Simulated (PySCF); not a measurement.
**C3H8SSi: one change and its effect**

System: C3H8SSi.
Method of the first run: TDDFT PBE0/def2-SVP, vertical, gas phase, core orbitals frozen in the response (PySCF 2.14.0).

The geometry comes from this level: PBE0-D3(BJ)/def2-SVP. Text and figures count atoms from 1; the logs count them from 0 in places.

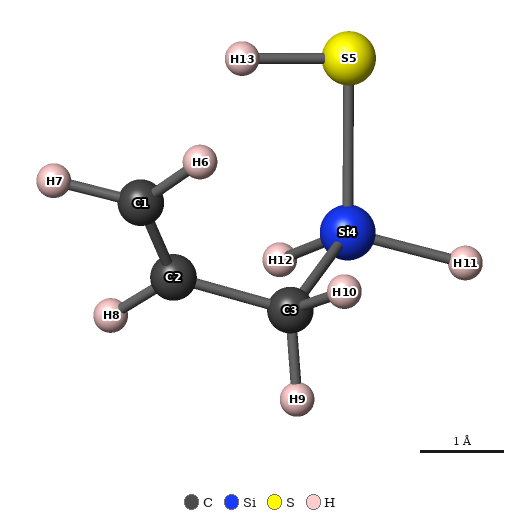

The structure (ball-and-stick view, seen at a tilt; atoms are numbered from 1 in the order of the input).

The input, the first run:
```
{"job": {"kind": "uv", "xc": "PBE0", "basis": "def2-SVP"}, "charge": 0, "multiplicity": 1}
C     -1.152571     1.530203     0.569385
C     -1.173637     0.305974     0.031141
C     -0.420282    -0.875029     0.542879
Si     1.193644    -1.113884    -0.422182
S      2.460425     0.594978    -0.147417
H     -0.597043     1.741793     1.488872
H     -1.703753     2.358224     0.116819
H     -1.745246     0.150033    -0.892787
H     -1.009817    -1.802312     0.441127
H     -0.153261    -0.757117     1.605464
H      1.969501    -2.278910     0.094874
H      0.869723    -1.343206    -1.864136
H      1.467864     1.465386    -0.450089
```

The first line tells a small driver script what to run in PySCF; the rest is the geometry in Å.

Command:
```bash
OMP_NUM_THREADS=1 python <driver script> task.json out
```

Hardware: 1 CPU thread, shared host.

Output (the first run):
```
coarse grid: 11472 points
cycle   1  E = -805.9898769727  dE =  2.098e-01  |g| = 3.410e-01  |ddm| = 3.459e+00
cycle   2  E = -805.9898233370  dE =  5.364e-05  |g| = 3.466e-01  |ddm| = 8.344e-01
cycle   3  E = -806.0245992747  dE = -3.478e-02  |g| = 3.067e-02  |ddm| = 4.406e-01
cycle   4  E = -806.0247433571  dE = -1.441e-04  |g| = 2.401e-02  |ddm| = 6.075e-02
cycle   5  E = -806.0248964337  dE = -1.531e-04  |g| = 5.988e-03  |ddm| = 2.688e-02
cycle   6  E = -806.0249063065  dE = -9.873e-06  |g| = 1.065e-03  |ddm| = 7.349e-03
final grid: 100272 points
cycle   7  E = -806.1136785735  dE = -1.334e-05  |g| = 7.197e-03  |ddm| = 2.677e-02
cycle   8  E = -806.1136705640  dE =  8.010e-06  |g| = 8.892e-03  |ddm| = 1.919e-02
cycle   9  E = -806.1136932384  dE = -2.267e-05  |g| = 1.230e-03  |ddm| = 1.095e-02
cycle  10  E = -806.1136936468  dE = -4.084e-07  |g| = 1.477e-04  |ddm| = 1.264e-03
cycle  11  E = -806.1136936524  dE = -5.593e-09  |g| = 4.264e-05  |ddm| = 1.817e-04
cycle  12  E = -806.1136936529  dE = -4.748e-10  |g| = 1.107e-05  |ddm| = 5.705e-05
converged SCF energy = -806.1136936529

Static polarisability (au): isotropic 71.512, principal 56.469 71.348 86.720

Singlet excitations
state   eV       nm        f      main configurations
  1   6.1216    202.5   0.01929   H->L 0.87, H-1->L 0.09
  2   6.7072    184.9   0.00812   H->L+1 0.70, H->L+2 0.22
  3   6.7953    182.5   0.02320   H->L+2 0.52, H->L+1 0.20, H-1->L+2 0.13
  4   6.9449    178.5   0.19981   H-1->L 0.79
  5   7.3313    169.1   0.02418   H->L+3 0.83
  6   7.3518    168.6   0.02345   H-1->L+1 0.85
  7   7.7031    161.0   0.07409   H-1->L+2 0.45, H-1->L+3 0.38
  8   7.7825    159.3   0.12185   H-1->L+3 0.49, H-1->L+2 0.29, H->L+2 0.09
  9   7.9741    155.5   0.00111   H-2->L 0.86
 10   8.1071    152.9   0.00521   H-3->L 0.52, H-5->L 0.26, H-2->L 0.09

Triplet excitations (Tamm-Dancoff, eV): 4.1853 5.9626 6.2106 6.3238
```

The input of the second run differs as follows (lines with − go, lines with + come):
```diff
-"basis": "def2-SVP"
+"basis": "aug-cc-pVDZ"
```

Predict how the results change.

The total energy of the second run is 198.4 kcal/mol lower, which measures the change of settings and not a stability. The HOMO goes from −7.10 to −7.18 eV. The LUMO goes from 0.00 to −0.35 eV. The dipole moment goes from 1.75 to 1.70 D. The lowest excitation goes from 6.12 to 5.88 eV. The strongest computed line goes from 6.94 to 6.56 eV (the strongest in each run, whichever transition that is). Diffuse functions give room to the loosely bound empty orbitals, which lowers the LUMO. The number of SCF iterations is the same. The basis functions go from 118 to 195.

Output (the second run):
```
coarse grid: 11472 points
cycle   1  E = -806.3786349132  dE =  2.819e-01  |g| = 3.540e-01  |ddm| = 8.892e+00
cycle   2  E = -806.3749013797  dE =  3.734e-03  |g| = 3.756e-01  |ddm| = 2.111e+00
cycle   3  E = -806.4159130341  dE = -4.101e-02  |g| = 2.790e-02  |ddm| = 9.770e-01
cycle   4  E = -806.4160780290  dE = -1.650e-04  |g| = 1.863e-02  |ddm| = 1.092e-01
cycle   5  E = -806.4161762389  dE = -9.821e-05  |g| = 6.098e-03  |ddm| = 4.256e-02
cycle   6  E = -806.4161857990  dE = -9.560e-06  |g| = 1.452e-03  |ddm| = 1.391e-02
final grid: 100272 points
cycle   7  E = -806.4298158817  dE = -1.568e-05  |g| = 8.084e-03  |ddm| = 1.654e-01
cycle   8  E = -806.4298001957  dE =  1.569e-05  |g| = 1.089e-02  |ddm| = 4.576e-02
cycle   9  E = -806.4298344953  dE = -3.430e-05  |g| = 1.467e-03  |ddm| = 2.391e-02
cycle  10  E = -806.4298350738  dE = -5.785e-07  |g| = 1.615e-04  |ddm| = 3.160e-03
cycle  11  E = -806.4298350809  dE = -7.075e-09  |g| = 5.279e-05  |ddm| = 4.933e-04
cycle  12  E = -806.4298350817  dE = -8.672e-10  |g| = 1.187e-05  |ddm| = 1.615e-04
converged SCF energy = -806.4298350817

Static polarisability (au): isotropic 87.715, principal 72.785 90.437 99.924

Singlet excitations
state   eV       nm        f      main configurations
  1   5.8770    211.0   0.03912   H->L 0.75, H->L+1 0.12
  2   6.0072    206.4   0.01345   H->L+1 0.65, H->L 0.15
  3   6.1572    201.4   0.01365   H->L+2 0.63
  4   6.2829    197.3   0.00979   H-1->L+1 0.31, H->L+3 0.25, H-1->L 0.15
  5   6.4049    193.6   0.06676   H-1->L 0.50, H-1->L+1 0.23, H-1->L+2 0.14
  6   6.5574    189.1   0.12086   H-1->L+1 0.19, H->L+2 0.18, H-1->L 0.14
  7   6.6485    186.5   0.02582   H-1->L+2 0.34, H->L+3 0.28, H->L+4 0.19
  8   6.8322    181.5   0.01992   H->L+4 0.68, H-1->L+1 0.11, H-1->L+2 0.11
  9   6.8520    180.9   0.06113   H->L+5 0.52, H->L+3 0.19, H-1->L+2 0.15
 10   6.9448    178.5   0.05586   H-1->L+3 0.41, H->L+5 0.15, H->L+3 0.10

Triplet excitations (Tamm-Dancoff, eV): 4.1529 5.6342 5.8036 5.9229
```

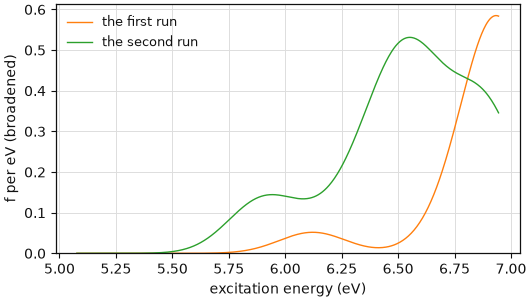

Absorption of the two runs from their computed states, each broadened by a Gaussian of 0.35 eV full width; the range ends where the shorter list of states ends.

The two runs side by side:

| quantity | the first run | the second run |
| --- | --- | --- |
| outcome | converged | converged |
| total energy (hartree) | −806.113694 | −806.429835 |
| HOMO (eV) | −7.10 | −7.18 |
| LUMO (eV) | 0.00 | −0.35 |
| dipole moment (D) | 1.75 | 1.70 |
| lowest excitation (eV) | 6.12 | 5.88 |
| SCF iterations | 12 | 12 |
| strongest computed line (eV) | 6.94 | 6.56 |
| basis functions | 118 | 195 |
| wall time (shared host) | 21 s | 43 s |

Hardware used for the timed runs behind this: one thread of Arm Neoverse N1. The machines were shared with other jobs.
